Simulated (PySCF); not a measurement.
Input file:

```
{"job": {"kind": "uv", "xc": "wB97X-D", "basis": "def2-SVPD", "ip": true, "nstates": 10}, "charge": 0, "multiplicity": 1}
Si     0.658304     1.286080     0.241168
H      1.501185     1.070069     1.471554
H      1.600244     1.608560    -0.876294
C     -0.489503     2.725808     0.598038
H      0.110146     3.635606     0.760258
H     -1.087039     2.561336     1.507831
H     -1.175013     2.909378    -0.243155
N     -0.238970    -0.113281    -0.275388
C     -1.447060    -0.519887     0.398248
C      0.389444    -1.134546    -1.087384
C      1.055378    -2.264879    -0.310616
H     -2.150235    -0.985204    -0.317348
H     -1.286638    -1.248139     1.218516
H     -1.960728     0.350672     0.833663
H     -0.372153    -1.559194    -1.770730
H      1.139127    -0.649204    -1.735075
H      1.496992    -3.005029    -0.996033
H      1.858483    -1.878304     0.336640
H      0.335266    -2.796383     0.330710
```

Run with:

```sh
OMP_NUM_THREADS=1 python probes_run.py task.json out
```

Geometry: PBE0-D3(BJ)/def2-SVP.

These are results of PySCF, wB97X-D/def2-SVPD, SCF density, gas phase, not measurements.

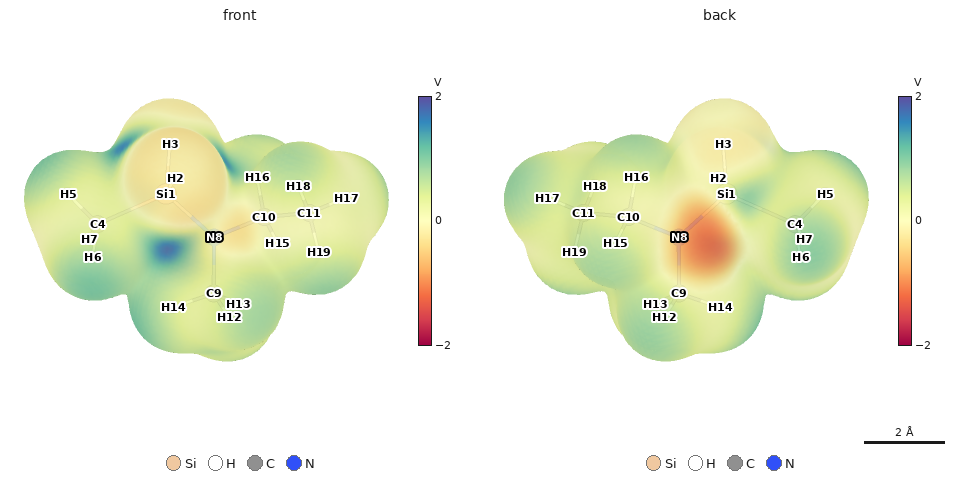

C$_{4}$H$_{13}$NSi (SiH2Me(NMeEt)). The electrostatic potential painted on the density surface at 0.004 e/bohr³, seen from the front and from behind; red is negative and blue positive.

Where is the surface potential most negative and most positive?

The most negative region (about −1.1 V) lies over N8, the most positive (about +1.5 V) over Si1. N8 is a likely acceptor of a hydrogen bond.

Run time: the TDDFT wB97X-D/def2-SVPD run behind this (19 atoms in its input) took 88 s of wall time on one thread of Arm Neoverse V1, with a peak memory of 1.2 GiB. The host was shared with other jobs.
